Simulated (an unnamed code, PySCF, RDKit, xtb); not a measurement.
# Which structure has the formula C3HSe−?, part 2 of 2

Given the formula C3HSe− (charge -1) and nothing else, which arrangement of the atoms is the most stable in the gas at 200 K, and what are its properties?

xtb, the unnamed code and PySCF; isolated molecules.

## (12) Free energies and the winner

Energies in kcal/mol from c752a; G adds the thermal terms to the CCSD(T)/def2-SVPD + MP2/def2-TZVPPD - MP2/def2-SVPD energy. The columns left of the relaxed level are at the tight-binding geometries.

```
label            SMILES     spin  r2SCAN-D4/def2-SVPD  BLYP-D3(BJ)/def2-SVPD  HF/def2-SVPD  MP2/def2-SVPD  CCSD(T)/def2-SVPD + MP2/def2-TZVPPD - MP2/def2-SVPD     G  share at equilibrium     T1
c752a  [C][C][CH][Se] ‡  singlet                  0.0                    0.0           0.0            0.0                                                  0.0   0.0               100.0 %  0.026
 c127     [Se]=c1[c-]c1  singlet                  1.2                    7.8          -7.8           -0.1                                                  3.1   3.3               < 0.1 %  0.016
c077t    [CH-]=C=C=[Se]  triplet                 16.6                    8.9         -12.5           25.5                                                 14.5  12.3               < 0.1 %  0.036
```

‡ marks the bonded skeleton alone, with all bonds drawn single: no Lewis structure was assigned that passes a check against the bond lengths.

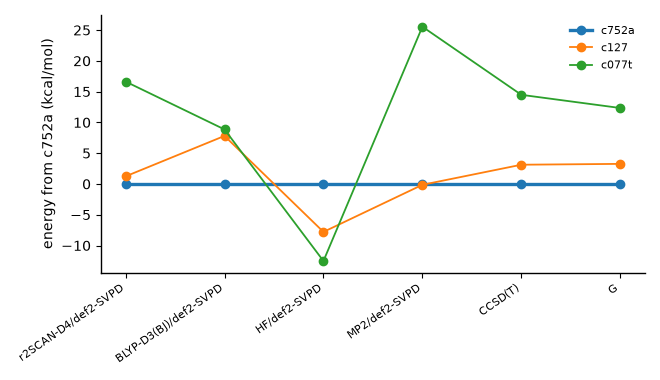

The finalists at each level, measured from c752a.

Lowest found: c752a, `[C][C][CH][Se]` ‡, a singlet of point group Cs. Bond lengths: C1–C2 1.277 Å, C2–C3 1.380 Å, C3–Se4 1.857 Å, C3–H5 1.108 Å. Angles: C1–C2–C3 176.2°, C2–C3–Se4 129.1°, C2–C3–H5 116.7°, Se4–C3–H5 114.3°.

```xyz
5

C    -0.9203   -0.4506   -0.4937
C    -0.9524   -0.7232    0.7534
C    -0.9629   -1.1041    2.0796
Se   -1.3491   -0.0893    3.5857
H    -0.7075   -2.1605    2.2953
```

‡ marks the bonded skeleton alone, with all bonds drawn single: no Lewis structure was assigned that passes a check against the bond lengths.

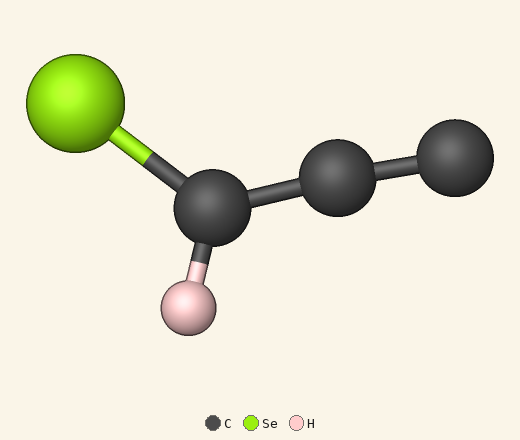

The lowest structure found, seen from a chosen angle (carbon dark grey, selenium green, hydrogen pink).

## (13) Density, orbitals and dipole (PBE0/def2-TZVPD)

Input file input.yaml:

```yaml
crystal:
  periodic: [false, false, false]
  atoms:
    - {symbol: C, position_ang: [-0.920328, -0.450578, -0.493695]}
    - {symbol: C, position_ang: [-0.952363, -0.723220, 0.753446]}
    - {symbol: C, position_ang: [-0.962916, -1.104116, 2.079560]}
    - {symbol: Se, position_ang: [-1.349106, -0.089261, 3.585712]}
    - {symbol: H, position_ang: [-0.707544, -2.160525, 2.295315]}
basis:
  gaussian:
    orbitals: def2-TZVPD
total_charge: -1
hamiltonian:
  xc: {name: PBE0}
output: {forces: true, orbitals: {seedname: orbitals}}
```

On the command line:

```
dft run input.yaml --threads 2 --pin off --max-ram 4350MiB --events-out events.jsonl --progress --plain --runs-dir runs
```

Output, cut to the lines that bear on the results:

```text
Warning: RAYON_NUM_THREADS=2 ignored (pool sized by the plan → 2); use --threads N
Functional definition: PBE0
  name "PBE0"
[...]
1026 factors; their error is unknown
[...]
mean field -68464.13442523 eV, -2516.0105334701 hartree, gradient 4.6e-5 eV, S^2 0.000000; 0 other end points of the search recorded, 0 dependent functions left out
[...]
reference -68464.13446555 eV, -2516.0105349517 hartree; 27, 27 occupied and 150, 150 virtual orbitals, 1026 factors
Total energy: -68464.13446555 eV, -2516.0105349517 hartree
Atom 0 at    -0.920328    -0.450578    -0.493695 Å, force    -0.034348    -0.309951     1.392716 eV/Å
Atom 1 at    -0.952363    -0.723220     0.753446 Å, force     0.028824     0.072772    -0.579818 eV/Å
Atom 2 at    -0.962916    -1.104116     2.079560 Å, force    -0.077170     0.263237     0.111088 eV/Å
Atom 3 at    -1.349106    -0.089261     3.585712 Å, force     0.205956    -0.540630    -0.805122 eV/Å
Atom 4 at    -0.707544    -2.160525     2.295315 Å, force    -0.123262     0.514572    -0.118865 eV/Å
Dipole moment:    -0.060538    -0.197873     1.358642 e Å
```

Run time: 3.3 s. Hardware: 2 threads of Arm Neoverse V2, shared host.

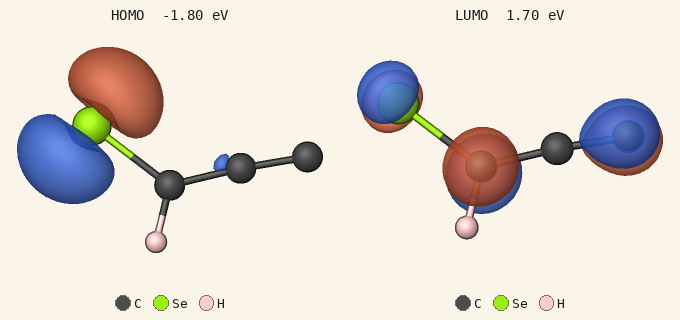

Frontier orbitals of this run, surfaces at ±0.2 Å^-3/2.

## (14) Frequencies after a tight-binding relaxation (GFN2-xTB)

Input file start.xyz:

```xyz
5
c752a
C     -0.920328    -0.450578    -0.493695
C     -0.952363    -0.723220     0.753446
C     -0.962916    -1.104116     2.079560
Se    -1.349106    -0.089261     3.585712
H     -0.707544    -2.160525     2.295315
```

On the command line:

```
xtb start.xyz --gfn 2 --ohess tight --chrg -1
```

Output, cut to the lines that bear on the results:

```text
* xtb version 6.7.1
[...]
          :  # basis functions                  23          :
[...]
          :  # electrons                        20          :
[...]
          :  Hamiltonian                  GFN2-xTB          :
[...]
          :  net charge                         -1          :
          :  unpaired electrons                  0          :
[...]
   *** convergence criteria satisfied after 14 iterations ***
[...]
   *** GEOMETRY OPTIMIZATION CONVERGED AFTER 8 ITERATIONS ***
[...]
   *** convergence criteria satisfied after 3 iterations ***
[...]
         ::                     SUMMARY                     ::
         :::::::::::::::::::::::::::::::::::::::::::::::::::::
         :: total energy             -10.184193390118 Eh    ::
         :: gradient norm              0.000125708701 Eh/a0 ::
         :: HOMO-LUMO gap              1.497853534468 eV    ::
         ::.................................................::
         :: SCC energy               -10.332880441361 Eh    ::
         :: -> isotropic ES            0.091878323190 Eh    ::
         :: -> anisotropic ES          0.001836007992 Eh    ::
         :: -> anisotropic XC          0.009499574044 Eh    ::
         :: -> dispersion             -0.003403906946 Eh    ::
         :: repulsion energy           0.148687051243 Eh    ::
         :: add. restraining           0.000000000000 Eh    ::
         :: total charge              -1.000000000000 e     ::
         :::::::::::::::::::::::::::::::::::::::::::::::::::::
[...]
        10        2.0000           -0.1933124              -5.2603 (HOMO)
        11                         -0.1382674              -3.7624 (LUMO)
[...]
     #   Z          covCN         q      C6AA      α(0)
     1   6          0.981    -0.307    46.870    11.499
     2   6          2.000    -0.066    32.831     9.253
     3   6          2.883     0.116    25.447     8.270
     4  34          1.017    -0.737   252.186    27.829
     5   1          0.925    -0.006     3.167     2.783
[...]
          | TOTAL ENERGY              -10.184193390125 Eh   |
          | TOTAL ENTHALPY            -10.157174672822 Eh   |
          | TOTAL FREE ENERGY         -10.191076988385 Eh   |
          | GRADIENT NORM               0.000125329169 Eh/α |
[...]
```

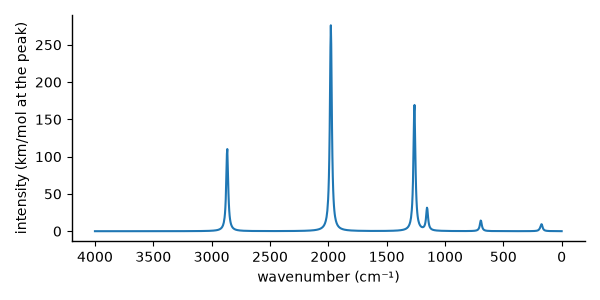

Harmonic infrared spectrum, unscaled, lines broadened by 10 cm⁻¹.

## (15) Electronic excitations (TD-PBE0/def2-SVPD)

An in-house driver calls PySCF's response routines at TD-PBE0/def2-SVPD; it has no typed input.

Output:

```text
coarse grid: 25344 points
cycle   1  E = -2515.5446742384  dE = -6.373e-01  |g| = 3.759e-01  |ddm| = 4.163e+00
cycle   2  E = -2515.4351490112  dE =  1.095e-01  |g| = 7.043e-01  |ddm| = 2.375e+00
cycle   3  E = -2515.5867825236  dE = -1.516e-01  |g| = 1.693e-01  |ddm| = 1.606e+00
cycle   4  E = -2515.5959818832  dE = -9.199e-03  |g| = 7.139e-02  |ddm| = 3.166e-01
cycle   5  E = -2515.5971967502  dE = -1.215e-03  |g| = 1.732e-02  |ddm| = 1.057e-01
cycle   6  E = -2515.5972610118  dE = -6.426e-05  |g| = 8.400e-03  |ddm| = 4.057e-02
cycle   7  E = -2515.5972851690  dE = -2.416e-05  |g| = 3.721e-03  |ddm| = 1.759e-02
cycle   8  E = -2515.5972891467  dE = -3.978e-06  |g| = 3.231e-04  |ddm| = 4.920e-03
final grid: 52072 points
cycle   9  E = -2515.5972895406  dE =  3.831e-08  |g| = 5.227e-04  |ddm| = 2.971e-03
cycle  10  E = -2515.5972890997  dE =  4.409e-07  |g| = 1.223e-03  |ddm| = 2.846e-03
cycle  11  E = -2515.5972896300  dE = -5.303e-07  |g| = 1.379e-04  |ddm| = 2.061e-03
cycle  12  E = -2515.5972896347  dE = -4.630e-09  |g| = 2.342e-05  |ddm| = 1.664e-04
cycle  13  E = -2515.5972896348  dE = -1.014e-10  |g| = 1.678e-05  |ddm| = 4.465e-05
converged SCF energy = -2515.5972896348

Static polarisability (au): isotropic 92.465, principal 57.418 68.310 151.668

Singlet excitations
state   eV       nm        f      main configurations
  1   2.0773    596.9   0.00017   H->L 0.99
  2   2.4261    511.0   0.00025   H-2->L 0.98
  3   3.2412    382.5   0.00808   H-3->L 1.00
  4   3.6030    344.1   0.28762   H-1->L 0.91
  5   4.4694    277.4   0.02984   H->L+1 0.98
  6   4.8814    254.0   0.08191   H->L+2 0.97
  7   5.0046    247.7   0.01378   H-1->L+1 0.97
  8   5.2949    234.2   0.02189   H-1->L+2 0.98

Triplet excitations (Tamm-Dancoff, eV): 1.7428 1.7646 2.0933
```

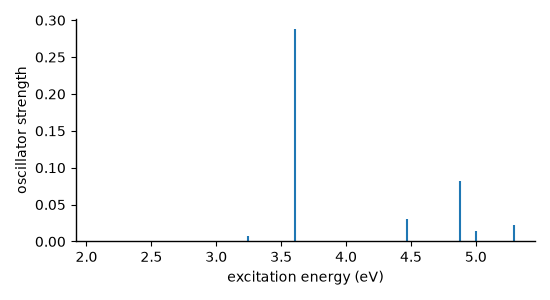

Vertical excitations as sticks.

The roots found:

```
excited state  energy (eV)  strength
            1        2.077    0.0002
            2        2.426    0.0003
            3        3.241    0.0081
            4        3.603    0.2876
            5        4.469    0.0298
            6        4.881    0.0819
            7        5.005    0.0138
            8        5.295    0.0219
```

## (16) NMR shieldings (GIAO PBE0/pcSseg-1)

An in-house driver calls PySCF's response routines at GIAO PBE0/pcSseg-1; it has no typed input.

Output:

```text
coarse grid: 25344 points
cycle   1  E = -2515.6389618209  dE = -7.297e-01  |g| = 7.184e-01  |ddm| = 2.551e+00
cycle   2  E = -2515.5201996682  dE =  1.188e-01  |g| = 7.830e-01  |ddm| = 2.298e+00
cycle   3  E = -2515.6264091452  dE = -1.062e-01  |g| = 4.539e-01  |ddm| = 1.978e+00
cycle   4  E = -2515.6910906208  dE = -6.468e-02  |g| = 1.255e-01  |ddm| = 6.841e-01
cycle   5  E = -2515.6947777949  dE = -3.687e-03  |g| = 3.422e-02  |ddm| = 1.475e-01
cycle   6  E = -2515.6950556254  dE = -2.778e-04  |g| = 4.527e-03  |ddm| = 3.267e-02
cycle   7  E = -2515.6950568763  dE = -1.251e-06  |g| = 4.608e-03  |ddm| = 1.185e-02
cycle   8  E = -2515.6950630013  dE = -6.125e-06  |g| = 5.423e-04  |ddm| = 6.249e-03
final grid: 52072 points
cycle   9  E = -2515.6950572837  dE =  1.862e-07  |g| = 9.626e-04  |ddm| = 1.870e-03
cycle  10  E = -2515.6950561727  dE =  1.111e-06  |g| = 2.114e-03  |ddm| = 3.853e-03
cycle  11  E = -2515.6950575852  dE = -1.412e-06  |g| = 1.230e-04  |ddm| = 2.586e-03
cycle  12  E = -2515.6950575879  dE = -2.765e-09  |g| = 3.808e-05  |ddm| = 1.942e-04
cycle  13  E = -2515.6950575884  dE = -4.843e-10  |g| = 1.154e-05  |ddm| = 6.929e-05
converged SCF energy = -2515.6950575884

GIAO shielding tensors (ppm)
atom      isotropic    diamagn.    paramagn.     s11        s22        s33       span
  0 C     -191.001     278.558    -469.559   -305.590   -163.553   -103.861    201.729
  1 C       15.780     257.384    -241.604    -82.824    -50.150    180.313    263.136
  2 C      -48.726     252.410    -301.136   -247.579    -57.119    158.521    406.100
  3 Se      86.788    3000.592   -2913.805  -1348.096    -88.946   1697.405   3045.501
  4 H       21.109      28.232      -7.123     15.126     18.241     29.960     14.835
```

Isotropic shieldings (absolute, not shifts; non-relativistic, which misses 10 ppm and more beside bromine and heavier atoms):

| atoms | shielding (ppm) |
| --- | --- |
| C1 | -191.0 |
| C2 | 15.8 |
| C3 | -48.7 |
| Se4 | 86.8 |
| H5 | 21.11 |

## (17) One electron fewer at the same geometry (PBE0/def2-TZVPD)

input.yaml, as its differences from that of step 13:

```diff
@@ -9,7 +9,4 @@
 basis:
-  gaussian:
-    orbitals: def2-TZVPD
-total_charge: -1
-hamiltonian:
-  xc: {name: PBE0}
-output: {forces: true, orbitals: {seedname: orbitals}}
+  gaussian: {orbitals: def2-TZVPD}
+magnetization: {spin_polarized: true, initial_magnetization: 1}
+hamiltonian: {xc: {name: PBE0}}
```

On the command line:

```
dft run input.yaml --threads 2 --pin off --max-ram 4350MiB --events-out events.jsonl --progress --plain --runs-dir runs
```

Output:

```text
Warning: RAYON_NUM_THREADS=2 ignored (pool sized by the plan → 2); use --threads N
[... 2 set-up lines as earlier in the session ...]
  parameter a = 0.25
  parameter kappa = 0.804
  parameter beta = 0.06672455060314922
  exchange = (1 - a)*pbe_x(kappa = kappa, mu = beta*pi^2/3) + a*exact_x
  correlation = pbe_c(beta = beta)
1026 factors; their error is unknown
mean field evaluation 1: about -68441.9035 eV, gradient 5.2e1 eV
mean field evaluation 2: about -68237.9873 eV, gradient 1.4e2 eV
mean field evaluation 4: about -68437.3287 eV, gradient 5.4e1 eV
mean field evaluation 8: about -68460.1819 eV, gradient 6.5e-1 eV
mean field evaluation 16: about -68460.4790 eV, gradient 1.2e-2 eV
mean field evaluation 32: about -68460.1648 eV, gradient 4.2e0 eV
mean field -68460.47903408 eV, -2515.8762003229 hartree, gradient 1.4e-5 eV, S^2 0.759703; 6 other end points of the search recorded, 0 dependent functions left out
reference -68460.47906391 eV, -2515.8762014194 hartree; 27, 26 occupied and 150, 151 virtual orbitals, 1026 factors
Total energy: -68460.47906391 eV, -2515.8762014194 hartree
```

Wall time 15 s (2 threads of Arm Neoverse V2, shared host); peak memory 0.71 GiB.

Difference from the parent: 3.66 eV.

## (18) The triplet at the same geometry (PBE0/def2-TZVPD)

input.yaml, as its differences from that of step 17:

```diff
@@ -1 +1,4 @@
+basis:
+  gaussian:
+    orbitals: def2-TZVPD
 crystal:
@@ -8,5 +11,7 @@
     - {symbol: H, position_ang: [-0.707544, -2.160525, 2.295315]}
-basis:
-  gaussian: {orbitals: def2-TZVPD}
-magnetization: {spin_polarized: true, initial_magnetization: 1}
-hamiltonian: {xc: {name: PBE0}}
+total_charge: -1
+magnetization:
+  spin_polarized: true
+  initial_magnetization: 2
+hamiltonian:
+  xc: {name: PBE0}
```

On the command line:

```
dft run input.yaml --threads 2 --pin off --max-ram 4350MiB --events-out events.jsonl --progress --plain --runs-dir runs
```

Output, cut to the lines that bear on the results:

```text
Warning: RAYON_NUM_THREADS=2 ignored (pool sized by the plan → 2); use --threads N
[... 2 set-up lines as earlier in the session ...]
[...]
1026 factors; their error is unknown
[...]
mean field -68462.42322610 eV, -2515.9476480619 hartree, gradient 1.2e-6 eV, S^2 2.012138; 12 other end points of the search recorded, 0 dependent functions left out
reference -68462.42326688 eV, -2515.9476495608 hartree; 28, 26 occupied and 149, 151 virtual orbitals, 1026 factors
Total energy: -68462.42326688 eV, -2515.9476495608 hartree
```

It took 67 s on 2 threads of Arm Neoverse V2, shared host; peak memory 0.72 GiB.

It lies 1.71 eV above the singlet.

## (19) Stability of the closed-shell solution (PBE0/def2-SVP)

Input file job.py:

```python
from pyscf import gto, dft

molecule = gto.Mole()
molecule.atom = [
    ('C', (-0.920328, -0.450578, -0.493695)),
    ('C', (-0.952363, -0.723220, 0.753446)),
    ('C', (-0.962916, -1.104116, 2.079560)),
    ('Se', (-1.349106, -0.089261, 3.585712)),
    ('H', (-0.707544, -2.160525, 2.295315)),
]
molecule.verbose = 3
molecule.charge = -1
molecule.basis = 'def2-svp'
molecule.max_memory = 3100
molecule.build()

mf = dft.RKS(molecule, xc='pbe0')
mf = mf.density_fit(auxbasis='def2-universal-jkfit')
mf.max_cycle = 100
mf.grids.level = 3
mf.kernel()
if not mf.converged:
    mf = mf.newton().run(mf.mo_coeff, mf.mo_occ)

energy = mf.e_tot
print('E(%s) = %.9f' % ('PBE0', energy))
mo_i, mo_e, stable_i, stable_e = mf.stability(internal=True, external=True, return_status=True)
print('stable: internal', stable_i, 'external', stable_e)
```

On the command line:

```
OMP_NUM_THREADS=2 python job.py
```

Output:

```text
converged SCF energy = -2515.58051021975
E(PBE0) = -2515.580510220
<class 'pyscf.df.df_jk.DFRKS'> wavefunction is stable in the internal stability analysis
<class 'pyscf.df.df_jk.DFRKS'> wavefunction is stable in the real -> complex stability analysis
<class 'pyscf.df.df_jk.DFRKS'> wavefunction is stable in the RHF/RKS -> UHF/UKS stability analysis
stable: internal True external True
```

## (20) Outcome

The summary covers parts 1 to 2.

```
                                                               quantity                                                                    value
                                                 lowest structure found                                            [C][C][CH][Se] ‡, singlet, Cs
                                                          next finalist                         [Se]=c1[c-]c1, singlet, 3.3 kcal/mol higher in G
                              share at equilibrium, among the finalists                                                                  100.0 %
                                                                 funnel  17 starts, 10 minima at GFN2-xTB, 7 screening runs, 4 relaxed, 3 ranked
       harmonic wavenumbers, lowest and highest (BLYP-D3(BJ)/def2-SVPD)                                                        174 and 2961 cm⁻¹
                                    rotational constants, same geometry                                             1.451, 0.06892, 0.06579 cm⁻¹
                                          HOMO energy (PBE0/def2-TZVPD)                                                                 -1.80 eV
                                          LUMO energy (PBE0/def2-TZVPD)                                                                  1.70 eV
HOMO–LUMO gap (to an unbound level, set by the basis) (PBE0/def2-TZVPD)                                                                  3.50 eV
                                  lowest excitation (TD-PBE0/def2-SVPD)                                                      2.08 eV (f = 0.000)
                           strongest of the states computed, same level                                                      3.60 eV (f = 0.288)
                    lowest triplet excitation, same level, Tamm-Dancoff                                                                  1.74 eV
                                             vertical detachment energy                                                                  3.66 eV
                                          vertical triplet less singlet                                                                 +1.71 eV
```

**Reading.** The search ends on `[C][C][CH][Se]` ‡. The margin of 3.3 kcal/mol over the next finalist is beyond the usual error of the last level; it says nothing of structures that weren't ranked. r2SCAN-D4/def2-SVPD and BLYP-D3(BJ)/def2-SVPD already put its bonding pattern lowest among the structures in one piece; HF/def2-SVPD favours the triplet [CH-]=C=C=[Se]; MP2/def2-SVPD favours the singlet [Se]=c1[c-]c1. A large T1 diagnostic among the finalists warns that one reference determinant may not suffice. It concerns: the winner. In an anion, excitations above the detachment energy lie in the continuum and hang on the basis, so they needn't be bound states. Lowest found is not proven lowest: the search is finite, and each finalist counts with one conformer.

‡ marks the bonded skeleton alone, with all bonds drawn single: no Lewis structure was assigned that passes a check against the bond lengths.
